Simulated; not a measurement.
**AlClHNO: density, localisation and related maps**

Input file:

```
crystal:
  periodic: [false, false, false]
  atoms:
    - {symbol: Al, position_ang: [0.265647, -0.545339, 0.391854]}
    - {symbol: Cl, position_ang: [2.107976, -0.981992, 1.208599]}
    - {symbol: "N", position_ang: [-1.496415, -0.665658, 0.176394]}
    - {symbol: O, position_ang: [-0.660782, 0.401242, -0.668749]}
    - {symbol: H, position_ang: [-1.851746, -1.310082, -0.536118]}
basis:
  gaussian:
    orbitals: def2-TZVPD
hamiltonian:
  xc: {name: PBE0}
output: {forces: true, orbitals: {seedname: orbitals}}
```

Command:

```sh
dft run input.yaml --threads 1 --pin off --max-ram 2610MiB --events-out events.jsonl --progress --plain --runs-dir runs
```

Geometry: PBE0-D3(BJ)/def2-SVP.

Computed with isolated molecule in a Gaussian basis; Kohn-Sham density functional theory, functional PBE0.

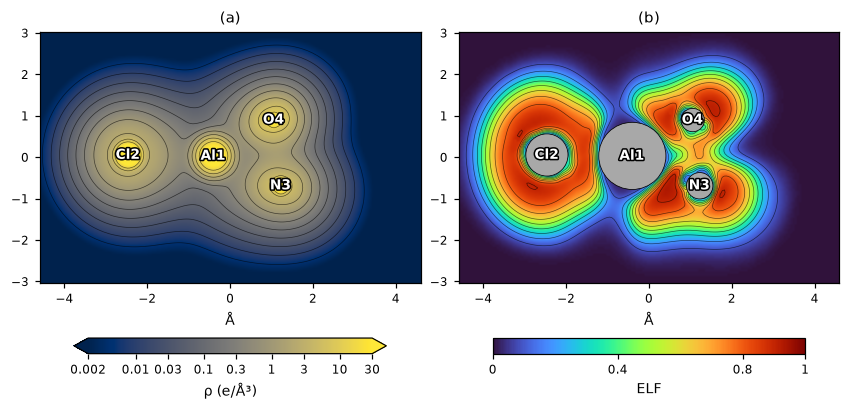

Figure 1. (a) total electron density; (b) electron localisation function on the plane of atoms Cl2, Al1 and N3. Grey discs cover the atomic cores in the ELF map.

> Read the bonding off the picture.

The section cuts through Al, Cl, N and O sites. Al–O (1.70 Å): the density is about 0.92 e/Å³ at the midpoint; the ELF peaks at about 0.85 in the valence shell of O, 0.6 Å from its nucleus, and is about 0.40 at the midpoint. Al–N (1.78 Å): ρ at the midpoint is about 0.8 e/Å³; the ELF peaks at about 0.90 in the valence shell of N, 0.6 Å from its nucleus, and is about 0.40 at the midpoint. Al–Cl (2.06 Å): the density is about 0.79 e/Å³ at the midpoint; the ELF peaks at about 0.85 in the valence shell of Cl, 0.9 Å from its nucleus, and is about 0.80 at the midpoint. The ELF also peaks beside Cl2 and O4, away from the bonds: lone-pair regions.

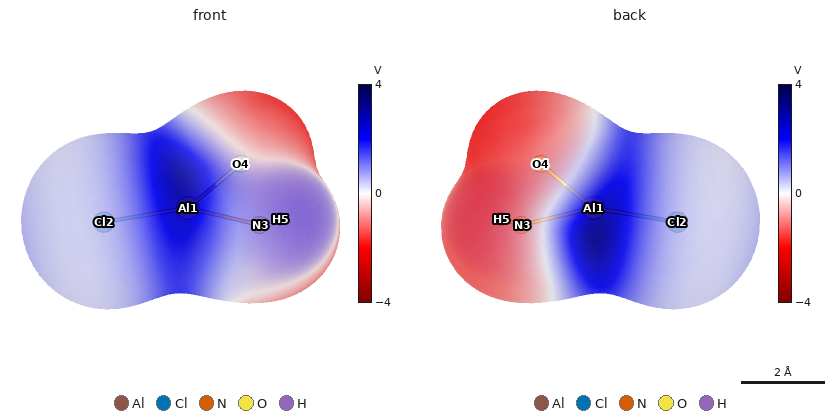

Figure 2. The electrostatic potential painted on the density surface at 0.001 e/bohr³, seen from the front and from behind; red is negative and blue positive.

> Which sites attract a positive test charge, and which a negative one?

A positive charge is drawn to the negative regions and a negative charge to the positive ones. The most negative region (about −1.7 V, or −39 kcal/mol for a unit charge) lies over O4, the most positive (about +3.1 V, or +71 kcal/mol for a unit charge) over Al1. O4 is a likely acceptor of a hydrogen bond.

> What dipole moment does the calculation give?

Its dipole moment is 3.07 D.

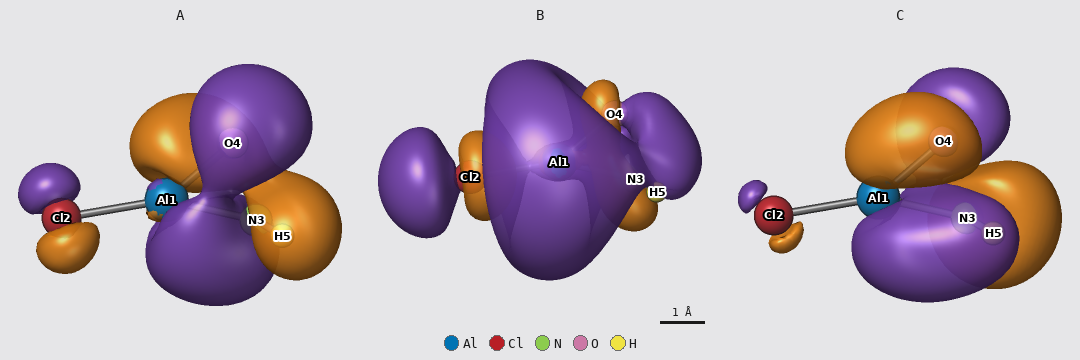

Figure 3. Three frontier orbitals at ±0.05 Å⁻³ᐟ² (orange and purple are the two phases), in no order.

> Order the three orbitals by energy and name them.

A is the HOMO−1 (−8.34 eV). Its weight (Hirshfeld) is mainly on O4 (about 55 %), N3 (about 25 %) and Al1 (about 15 %). C is the HOMO (−6.70 eV). Its weight (Hirshfeld) is mainly on N3 (about 50 %) and O4 (about 35 %); largely a combination of lone pairs on N3 and O4. B is the LUMO (−1.92 eV). Its weight (Hirshfeld) is mainly on Al1 (about 60 %), Cl2 (about 20 %) and N3 (about 10 %).

> What is the HOMO–LUMO gap?

4.78 eV between the orbital energies.

The run behind this (5 atoms in its input) needed 5.4 s (wall time) on one thread of Arm Neoverse V2. The host was shared, so the time is rough. The program was a development build.
